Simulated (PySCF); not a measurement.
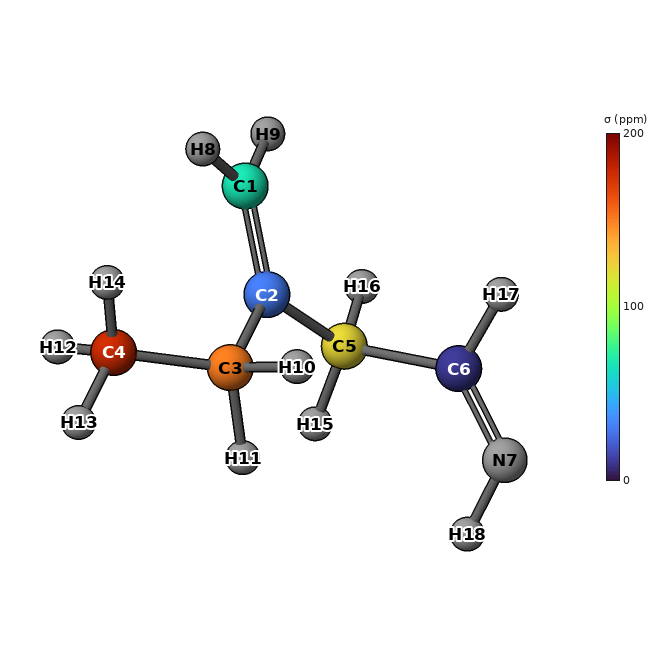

Atoms are coloured by their isotropic NMR shieldings (C only, the others grey). Geometry: a frame of a GFN2-xTB molecular-dynamics simulation, not a minimum. Properties computed with GIAO PBE0/pcSseg-1 NMR shielding, non-relativistic, gas phase (PySCF 2.14.0).

Give the isotropic NMR shieldings of the C atoms atom by atom.

| atom | σ (ppm) |
| --- | --- |
| C1 | 67.5 |
| C2 | 31.1 |
| C3 | 150.0 |
| C4 | 176.5 |
| C5 | 122.5 |
| C6 | 11.4 |

Cost: the PBE0/pcSseg-1 NMR shielding run behind this (18 atoms in its input) took 53 s on one thread (processor not recorded).
